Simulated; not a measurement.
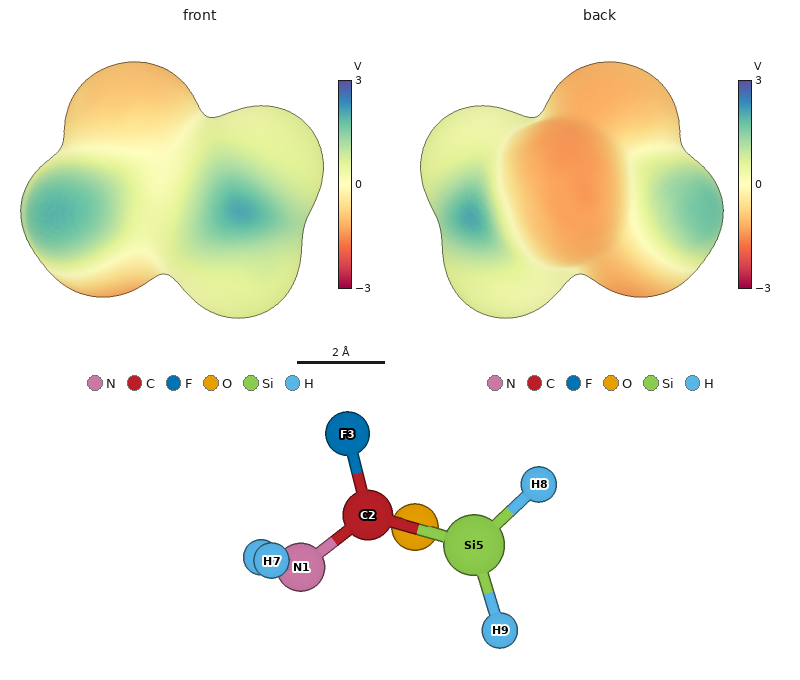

Figure 1: CH4FNOSi. The electrostatic potential painted on the density surface at 0.002 e/bohr³, seen from the front and from behind; red is negative and blue positive. The bare structure is drawn below in the same view.

Geometry: PBE0-D4/def2-TZVP.

Theory: RKS PBE0-D4/def2-TZVPP.

The calculation's input:

```
crystal:
  periodic: [false, false, false]
  atoms:
    - {symbol: N, position_ang: [-0.472540, 0.840242, 1.135444]}
    - {symbol: C, position_ang: [-0.127613, 0.403549, -0.146174]}
    - {symbol: F, position_ang: [-0.110352, 1.417911, -1.084020]}
    - {symbol: O, position_ang: [-0.930651, -0.662771, -0.614135]}
    - {symbol: Si, position_ang: [0.666674, -1.183724, -0.548637]}
    - {symbol: H, position_ang: [-1.419214, 1.207951, 1.149974]}
    - {symbol: H, position_ang: [0.171585, 1.542797, 1.471341]}
    - {symbol: H, position_ang: [1.324524, -1.407965, -1.852194]}
    - {symbol: H, position_ang: [0.985989, -2.204190, 0.471401]}
basis:
  gaussian: {orbitals: def2-TZVPP}
hamiltonian: {xc: pbe0, dispersion: d4}
output: {orbitals: {seedname: orbitals}}
```

Command:

```sh
dft run in.yaml --threads 2 --pin off --events-out ev --progress --plain --max-ram 4352MiB
```

### Where is the surface potential most negative and most positive?

The most negative region (about −1.4 V) lies over O4, the most positive (about +2.0 V) over Si5. O4 is a likely acceptor of a hydrogen bond.

Time and hardware: the PBE0-D4/def2-TZVPP single point behind this (9 atoms in its input) took 6 s on 2 threads of Arm Neoverse V1. The host was shared, and the program was a development build.
